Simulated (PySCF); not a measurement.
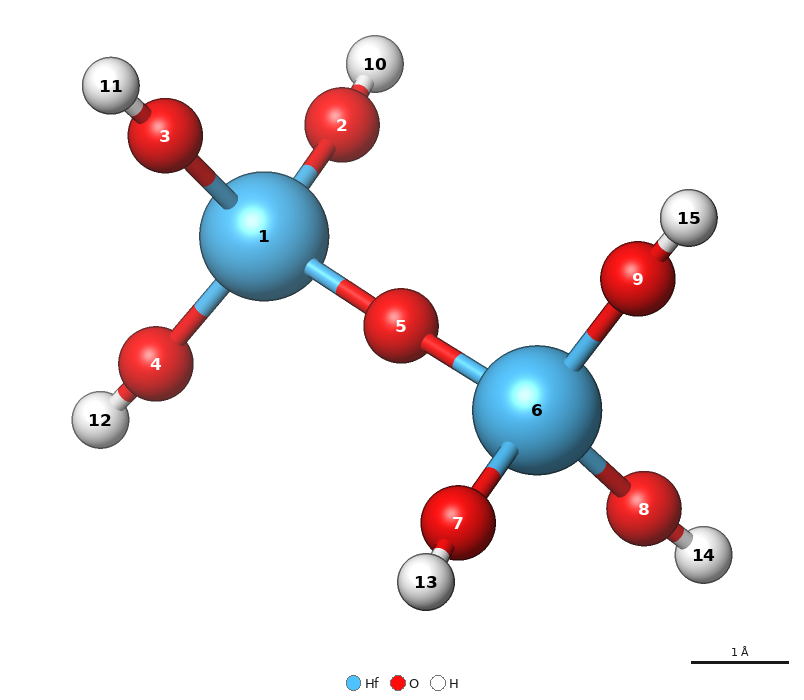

Charge 0, singlet. The computed structure is the end point of a PBE0-D3(BJ)/def2-SVP optimisation. No frequency run is at hand to confirm it as a minimum.

Estimate the angles Hf1–O2–H10, Hf1–O3–H11, O2–Hf1–O4, O2–Hf1–O5, O3–Hf1–O4, O5–Hf6–O7, O5–Hf6–O8, O5–Hf6–O9, Hf6–O7–H13, Hf6–O9–H15, O7–Hf6–O8, O8–Hf6–O9.

| angle | degrees |
| --- | --- |
| Hf1–O2–H10 | 174.7 |
| Hf1–O3–H11 | 175.1 |
| O2–Hf1–O4 | 110.5 |
| O2–Hf1–O5 | 108.7 |
| O3–Hf1–O4 | 110.5 |
| O5–Hf6–O7 | 108.7 |
| O5–Hf6–O8 | 108.6 |
| O5–Hf6–O9 | 108.4 |
| Hf6–O7–H13 | 175.2 |
| Hf6–O9–H15 | 176.4 |
| O7–Hf6–O8 | 110.4 |
| O8–Hf6–O9 | 110.5 |

Cost: the PBE0-D3(BJ)/def2-SVP geometry optimisation behind this (15 atoms in its input) took 39 min on one thread of Intel Xeon at 2.5 GHz, with a peak memory of 0.87 GiB. The host was shared, so the time is rough.
